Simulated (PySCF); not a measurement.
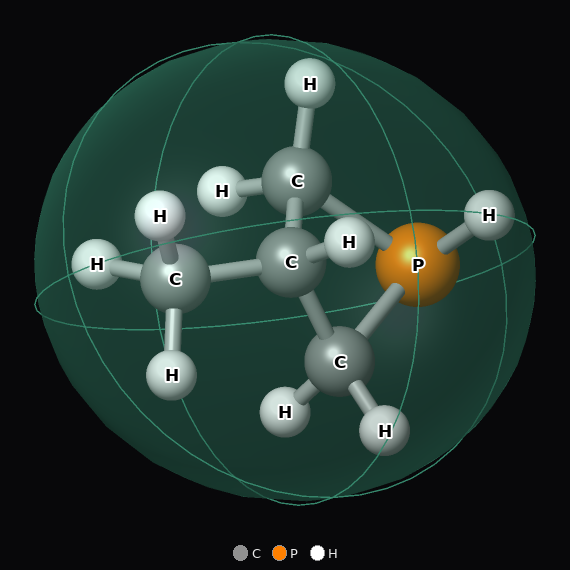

The ellipsoid shows the static dipole polarisability: its half-axes are proportional to the principal values. Geometry: a distorted geometry made from a computed GFN2-xTB structure, not a minimum. Computed with PBE0/def2-SVPD (PySCF 2.14.0).

How large and how anisotropic is the polarisability?

Answer. Principal values 64.8, 75.1, 89.1 bohr³; mean 76.3 bohr³ (11.31 Å³); anisotropy 21.1 bohr³, so the longest axis is 1.37 times the shortest.

The TDDFT PBE0/def2-SVPD run behind this (14 atoms in its input) took 20 s (wall time) on one thread of Arm Neoverse V1, with a peak memory of 0.73 GiB. The host was shared with other jobs, which can slow a run.
